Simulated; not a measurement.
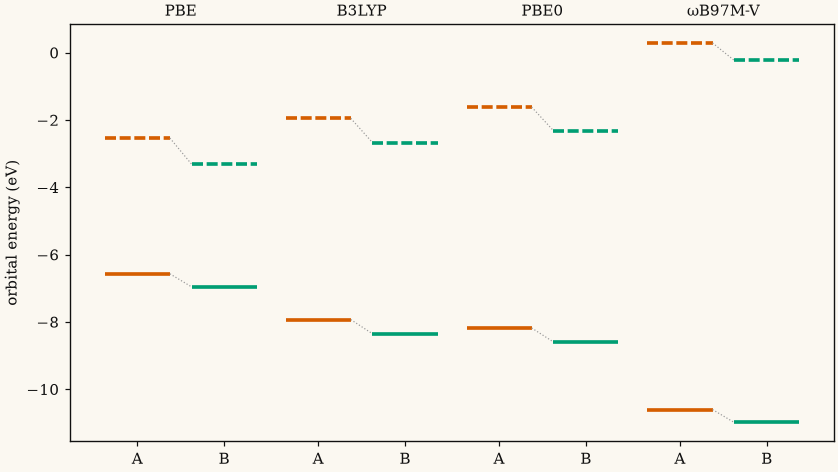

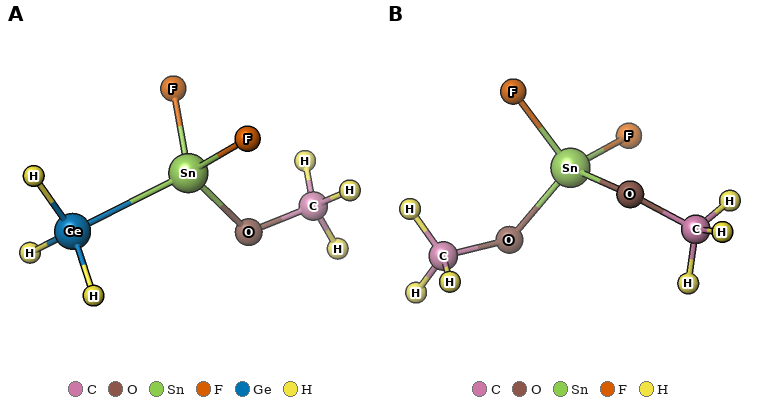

One change: A, CH₆F₂GeOSn (SMILES C[O][Sn]([F])([F])[GeH3]), becomes B, C₂H₆F₂O₂Sn (SMILES C[O][Sn]([F])([F])[O]C). GeH₃ on Sn is replaced by CH₃O (bound through O). HOMO (solid) and LUMO (dashed) computed in def2-TZVPP at PBE0-D4/def2-TZVP geometries, both minima by their frequencies, gas phase. Empty levels above zero depend strongly on the basis.

Q: What does the change do to HOMO and LUMO?

A: PBE: the HOMO falls by 0.39 eV, the LUMO falls by 0.78 eV, and the separation goes from 4.03 to 3.64 eV. B3LYP: the HOMO falls by 0.42 eV, the LUMO falls by 0.72 eV, and the separation goes from 5.98 to 5.68 eV. PBE0: the HOMO falls by 0.41 eV, the LUMO falls by 0.70 eV, and the separation goes from 6.56 to 6.28 eV. ωB97M-V: the HOMO falls by 0.38 eV, the LUMO falls by 0.52 eV, and the separation goes from 10.89 to 10.76 eV.

Q: Do the functionals agree on the effect?

A: They agree on the direction for both levels; the HOMO shift lies between −0.42 and −0.38 eV and the LUMO shift between −0.78 and −0.52 eV, while the separations themselves differ by up to 7.1 eV between functionals.

Note: core potentials past krypton; spin-orbit coupling is left out, and with Sn it can shift these values; one conformer of each flexible molecule.
